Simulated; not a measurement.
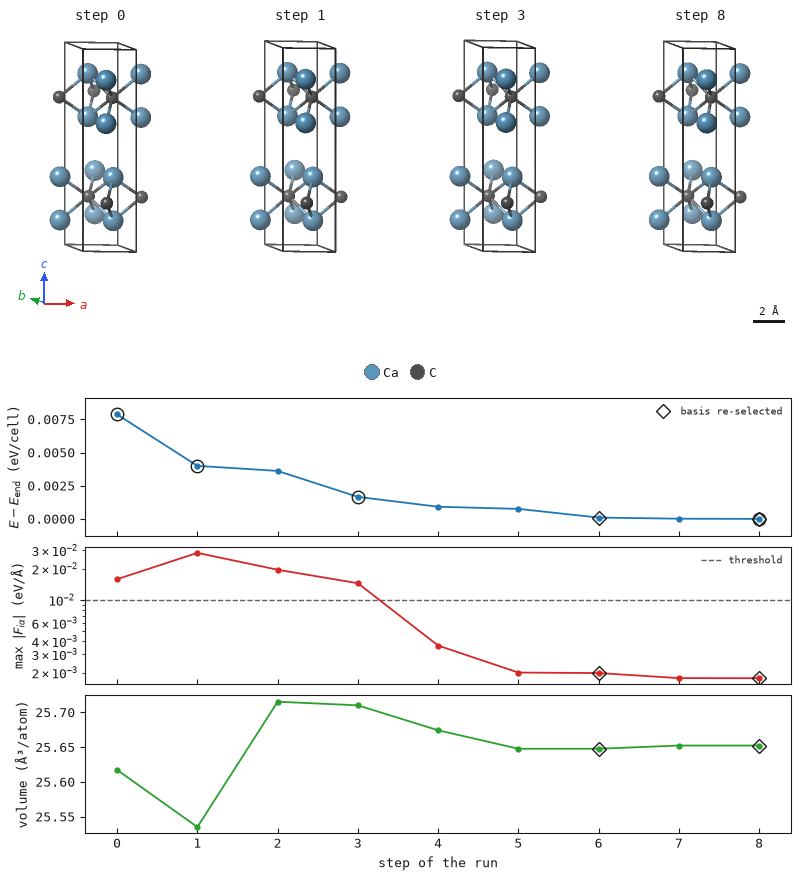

Frames of a relaxation of a crystal of Ca2C (built on the 2H molybdenite_194 type), marked on the history of the run. The picture is a ball-and-stick view of the reduced cell, seen slightly off an axis. Lengths and directions refer to the drawn axes.

Case: the structure that the rattled 2H molybdenite type (P6_3/mmc, No. 194) fell into.

These are results of an electronic-structure code, DFT PBE, scalar-relativistic, plane waves, PAW, not measurements.

Input file:
```yaml
crystal:
  lattice:
    - [3.4940733068, 0.0, 0.0]
    - [0.0, 13.3506409041, 0.0]
    - [-1.5644702236, 0.0, 3.2949586403]
  atoms:
    - { symbol: Ca, position: [0.6718860428, 0.3572692028, 0.3051834675] }
    - { symbol: Ca, position: [0.3281139572, 0.8572692028, 0.6948165325] }
    - { symbol: Ca, position: [0.6718860428, 0.1427307972, 0.3051834675] }
    - { symbol: Ca, position: [0.3281139572, 0.6427307972, 0.6948165325] }
    - { symbol: C, position: [0.663986482, 0.75, 0.3271279623] }
    - { symbol: C, position: [0.336013518, 0.25, 0.6728720377] }
basis:
  ecutwfc: 420
kpoints:
  mp_grid: { grid: [12, 4, 12] }
hamiltonian:
  xc: pbe
scf:
  occupations: { method: gaussian, width: 0.1 }
output:
  forces: true
  stress: true
  eigenvalues: true
  write_density: true
  write_potential: true
  elf: true
  volumetric_format: npy
relax:
  adjacent_minimum: "off"
  f_tol: 0.01
  max_steps: 80
  cell: { stress_tol: 0.05 }
```

Launched with:
```bash
dft run input.yaml --threads 1 --pin off --max-ram 2560MiB --backend cpu --events-out ev --progress --plain --runs-dir out
```

Describe the path.

Answer. The largest moves relative to the cell, 0.054 Å, are those of Ca1, Ca2, Ca3 and Ca4. Ca3 goes roughly along +a. By element the largest moves are Ca 0.054 Å, C 0.016 Å. The volume changes by +0.1 %, with a 3.494 → 3.452 Å (−1.2 %), b 3.648 → 3.743 Å (+2.6 %), c 13.351 → 13.409 Å (+0.4 %), γ 115.4° → 117.3°. Among the contacts that change: Ca1–Ca1 3.494 → 3.452 Å. Among the angles between lasting bonds that change: Ca1–C6–Ca3 130.9° → 135.5°, C6–Ca3–C6 91.3° → 94.6°, Ca1–C6–Ca1 91.3° → 94.6°. The space group, which depends on the tolerance, stays P2_1/m (No. 11). The energy falls by 7.9 meV per cell of the calculation in 6 accepted moves (8 points after the start). Largest force component: 0.016 eV/Å at the start, 0.0018 eV/Å at the end. The pressure goes from −0.03 to 0.01 GPa. At 2 points the geometry stayed and the basis and grid were re-selected for the new cell (energy shift of 0.7 meV per cell of the calculation at most each time). The run took 3.9 min on 1 thread of Intel(R) Xeon(R) 6975P-C (Granite Rapids), on a shared host, peak memory 0.95 GiB. Energy changes below include the shifts from bases selected anew. From step 0 to 1: C atoms move most (0.02 Å), volume −0.3 %, energy −3.9 meV per cell of the calculation. From step 1 to 3: Ca and C atoms move most (0.02 Å), volume +0.7 %, energy −2.3 meV per cell of the calculation. From step 3 to 8: Ca atoms move most (0.05 Å), volume −0.2 %, energy −1.7 meV per cell of the calculation.
